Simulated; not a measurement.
**C2HF2Si: frequency calculation**

C2HF2Si, multiplicity 2, SMILES [C]#C[SiH](F)F, computed with HF/3-21G, UHF.

The geometry was optimised with HF/3-21G. Figures and captions count atoms from 1; the log counts them from 0 in places.

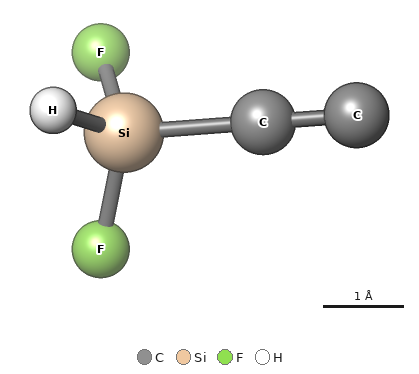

The structure (ball-and-stick view, seen at an oblique angle).

The input
```yaml
crystal:
  periodic: [false, false, false]
  atoms:
    - {symbol: C, position_ang: [0.873202, -2.122561, 1.062362]}
    - {symbol: C, position_ang: [0.447506, -1.080596, 0.562041]}
    - {symbol: Si, position_ang: [-0.185857, 0.468114, -0.192153]}
    - {symbol: F, position_ang: [-1.491758, 0.157569, -1.086462]}
    - {symbol: F, position_ang: [0.895650, 1.064125, -1.229802]}
    - {symbol: H, position_ang: [-0.496642, 1.449448, 0.838014]}
basis:
  gaussian: {orbitals: 3-21G.json}
magnetization: {spin_polarized: true, initial_magnetization: 1}
hamiltonian: {xc: hf}
phonons: {temperatures: {t_min: 298.15, t_max: 298.15, t_step: 1}}
```

Run as:
```bash
dft run in.yaml --threads 1 --pin off --max-ram 3480MiB --events-out events.jsonl --progress --plain --runs-dir runs
```

Log
```
Functional definition: HF
  name "HF"
  exchange = exact_x
  correlation = 0
655 factors; integrals over basis functions are off by at most 2.3e-4 eV
mean field evaluation 1: about -15264.2275 eV, gradient 2.4e1 eV
mean field evaluation 2: about -15264.2359 eV, gradient 2.4e1 eV
mean field evaluation 4: about -15267.5189 eV, gradient 3.3e0 eV
mean field evaluation 8: about -15267.9984 eV, gradient 1.4e0 eV
mean field evaluation 16: about -15268.3171 eV, gradient 3.9e-5 eV
mean field evaluation 32: about -15267.0899 eV, gradient 2.7e0 eV
mean field evaluation 64: about -15264.2526 eV, gradient 1.3e1 eV
mean field evaluation 96: about -15246.7708 eV, gradient 3.1e1 eV
mean field evaluation 128: about -15267.4380 eV, gradient 1.6e-2 eV
mean field -15268.31713659 eV, -561.1003055325 hartree, gradient 3.9e-5 eV, S^2 1.299687; 5 other end points of the search recorded, 0 dependent functions left out
the calculation of the forces begins
reference -15268.31713659 eV, -561.1003055325 hartree; 23, 22 occupied and 28, 29 virtual orbitals, 655 factors
these checks for a lower state are left out or cut short: stability, starts, cluster_reference, orbital_swaps, neighbouring_geometries, increment
655 factors; integrals over basis functions are off by at most 2.3e-4 eV
mean field evaluation 160: about -15268.3169 eV, gradient 2.3e-5 eV
mean field -15268.31694537 eV, -561.1002985055 hartree, gradient 1.2e-6 eV, S^2 1.308000; 0 other end points of the search recorded, 0 dependent functions left out
[... from here on the field's lines of each further geometry are left out, up to the last ...]
the calculation of the forces begins
reference -15268.31711188 eV, -561.1003046246 hartree; 23, 22 occupied and 28, 29 virtual orbitals, 655 factors
these checks for a lower state are left out or cut short: stability, starts, cluster_reference, orbital_swaps, neighbouring_geometries, increment
655 factors; integrals over basis functions are off by at most 2.3e-4 eV
mean field -15268.31711167 eV, -561.1003046170 hartree, gradient 1.2e-6 eV, S^2 1.299687; 0 other end points of the search recorded, 0 dependent functions left out
the calculation of the forces begins
reference -15268.31711167 eV, -561.1003046170 hartree; 23, 22 occupied and 28, 29 virtual orbitals, 655 factors
Total energy: -15268.31713659 eV, -561.1003055325 hartree
Atom 0 at     0.873202    -2.122561     1.062362 Å, force     0.000204    -0.000504     0.000213 eV/Å
Atom 1 at     0.447506    -1.080596     0.562041 Å, force    -0.000092     0.000247     0.000038 eV/Å
Atom 2 at    -0.185857     0.468114    -0.192153 Å, force    -0.000012    -0.000027    -0.000379 eV/Å
Atom 3 at    -1.491758     0.157569    -1.086462 Å, force     0.000070     0.000139     0.000030 eV/Å
Atom 4 at     0.895650     1.064125    -1.229802 Å, force    -0.000141     0.000060     0.000043 eV/Å
Atom 5 at    -0.496642     1.449448     0.838014 Å, force    -0.000029     0.000086     0.000055 eV/Å
Dipole moment:     0.066269    -0.095498     0.499768 e Å
Vibrations: 153.84 202.61 328.61 396.37 453.39 669.56 905.88 950.86 992.70 1089.57 1931.68 2480.08 cm⁻¹, zero-point energy 0.654335 eV
```

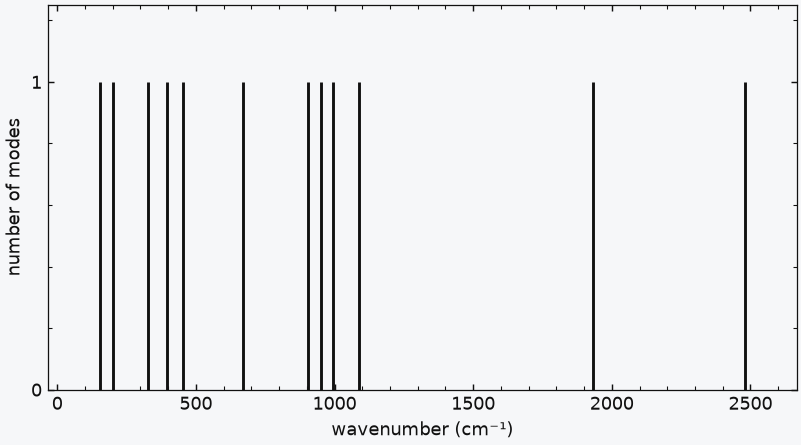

Harmonic vibrational wavenumbers from the force constants; neighbouring modes closer than 11 cm⁻¹ are counted in one stick. 12 modes from 154 to 2480 cm⁻¹, none imaginary.

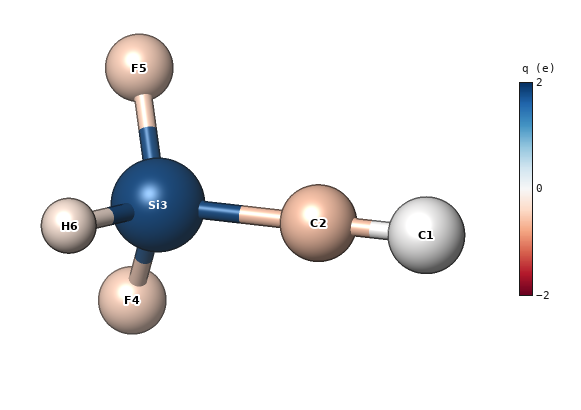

Mulliken charges, as the colour of each atom (ball-and-stick view, seen at a tilt; atoms are numbered from 1 in the order of the input; Mulliken charges depend strongly on the basis). By element: C −0.59 to −0.01, Si +1.87, F −0.51 and H −0.26 e.

Results in brief

- outcome: converged
- total energy: −561.100306 hartree
- basis functions: 51
- largest force: 0.001 eV/Å
- ⟨S²⟩: 1.300
- zero-point energy: 0.024046 hartree
- dipole moment: 2.46 D
- wavenumbers, lowest and highest: 154 and 2480 cm⁻¹
- hardware: 1 thread of Arm Neoverse V1, 24 GiB of memory available, shared host
- wall time: 16 s
- peak memory: 0.12 GiB

Notes

⟨S²⟩ is 1.30 against 0.75 for a pure state: the solution is spin-contaminated.
